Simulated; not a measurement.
# PaBr2: single-point calculation

- system: PaBr2 (P-3m1, 6 atoms in the cell)
- method: DFT PBE, scalar-relativistic, plane waves, PAW

The structure was built on a prototype by a generator; it need not be a known phase. It belongs to a series of runs on one base structure; here: ferromagnetic, doubled cell.

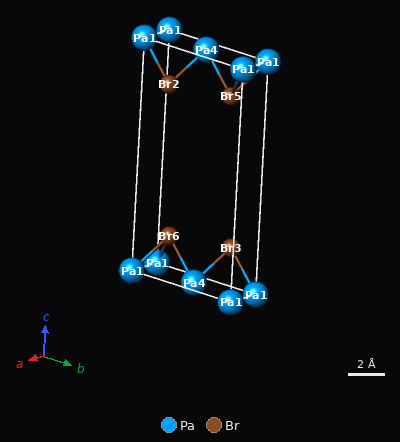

Fig. 1: The input geometry (ball-and-stick view of the reduced cell, seen slightly off an axis; atoms are numbered from 1 in the order of the input). Near neighbours in the crystal (not all of them lie inside the picture): Pa has 6 Br at 2.95 Å; Br has 3 Pa at 2.95 Å.

Input:
```yaml
crystal:
  lattice:
    - [3.5528393442, 0.0, 0.0]
    - [-1.7764196721, 3.0768491276, 12.4952705741]
    - [0.0, 0.0, 24.9905411482]
  atoms:
    - { symbol: Pa, position: [1.0, 0.0, 0.0], spin: 2.0 }
    - { symbol: Br, position: [0.3333333333, 0.6666666667, 0.7514036215] }
    - { symbol: Br, position: [0.6666666667, 0.3333333333, 0.2485963785] }
    - { symbol: Pa, position: [1.0, 0.0, 0.5], spin: 2.0 }
    - { symbol: Br, position: [0.3333333333, 0.6666666667, 0.2514036215] }
    - { symbol: Br, position: [0.6666666667, 0.3333333333, 0.7485963785] }
basis:
  ecutwfc: 420
  ecutrho_ratio: 4
kpoints:
  mp_grid: { grid: [12, 12, 12] }
hamiltonian:
  xc: pbe
scf:
  occupations: { method: gaussian, width: 0.05 }
output:
  forces: true
  stress: true
  eigenvalues: true
  populations: true
magnetization:
  spin_polarized: true
```

Machine: 2 threads of Intel Xeon (Sapphire Rapids), 64 GiB of memory available, shared host.

Run as:
```bash
dft run input.yaml --threads 2 --pin off --max-ram 3072MiB --backend cpu --events-out ev --progress --plain --runs-dir out
```

What the program printed:
```
basis.fft_grid_basis auto: the FFT boxes are laid along the combinations [[1, 0, 0], [0, 1, 0], [-1, -2, 1]] of the cell's own vectors, 3.553, 12.991 and 6.154 Å long. The dense box has 24×90×45 points. Along the cell's own vectors, as sized, it would have 24×90×180, 4.00 times as many. Of the 8 symmetry operations that the crystal satisfies within crystal.symmetry.tolerance (time reversal apart; of a slab, those that keep its plane) the dense box along the cell's own vectors carries 4, and the one as laid loses 2 of those. basis.fft_grid_basis: typed keeps the cell's own vectors: state it where this run's energies or levels are differenced outside the engine with another run's, or held beside a run that keeps those vectors.
Pa: projections on atomic orbitals take those of the free atom [Xe 4f14 5d10] 5f2 6s2 6p6 6d1 7s2, of charge +0.00 (hamiltonian.pseudopotentials.projection_atoms); the dataset's partial waves leave at most 6.5e-5 of an orbital's norm unspanned inside its sphere
band count auto-derived: 45 (N_el = 54.0; filled up to band 27; 35 by the electrons, moments and atoms)
Engine: dft, x86_64-unknown-linux-gnu
Pseudopotentials: kind: paw
Pseudopotential: Pa, paw, valence charge 13, recommended cutoff 420 eV (normal), Pa.paw
Pseudopotential: Br, paw, valence charge 7, recommended cutoff 420 eV (normal), Br.paw
Functional definition: PBE
  parameter kappa = 0.804
  parameter beta = 0.06672455060314922
  exchange = pbe_x(kappa = kappa, mu = beta*pi^2/3)
  correlation = pbe_c(beta = beta)
name one with --spill-dir DIR, on a local disk that has 2.09 GiB free on top of a fifth of its size, which is kept free (a 1 TiB disk: 206.89 GiB free)
with nothing else changed it takes a maximum of at least 3.93 GiB, with nothing to spare, and 4.33 GiB leaves up to a tenth: --max-ram 4.33GiB where that set the maximum, else more of the term that did, and with no share typed, where 4.33 GiB is over 0.88 of the host's memory or its container's limit, a share of 0.88 or more that holds the maximum too (--max-ram-frac F), where one does; The budget is ten elevenths of this run's memory maximum, which was set by `override`, `--max-ram`. Only more of that lifts it, as far as the next of its terms, where there is one: `probe`, the memory found free on the host or within its container's limit (plus what this process already holds); `hard-limit-fraction`, `--max-ram-frac`'s share of the host's memory or its container's limit, at most the whole. Or run on fewer --threads (every phase holds memory for each worker), or reduce the deck (k-points, bands, cutoff, basis.xc_grid; a resume cannot: its deck is fixed); --dry-run prints the memory plan (there is none under scf.eigensolver.kind: dense, nor of a phonons: deck that is refused for the q-mesh of its integrals; under relax.cell it leaves out what runs after the relaxation; the manual's page Python interface lists what else it leaves out, under The engine at run.memory_plan())
```

What the run reported:

```json
{"quantity": "outcome", "value": "refused by the program"}
{"quantity": "space group (tolerance 0.01 Å)", "value": "P-3m1 (164)"}
```

Diagnosis:

The program refused the input: “memory limit exceeded: the `cold-start seed` phase needs 3.93 GiB against the run's memory maximum of 3.00 GiB; largest carriers: wavefunctions 3.41 GiB, unmodelled-tail allowance 0.30 GiB, plane-wave basis 0.15 GiB, ion tables 0.05 GiB, trial-orbital tables 0.01 GiB …”

Time and hardware: the PBE single point behind this (6 atoms in its input) lasted 8.2 s of wall time on 2 threads of Intel Xeon Platinum 8488C (Sapphire Rapids). The machine was shared, so the time is rough. The program was a development build.
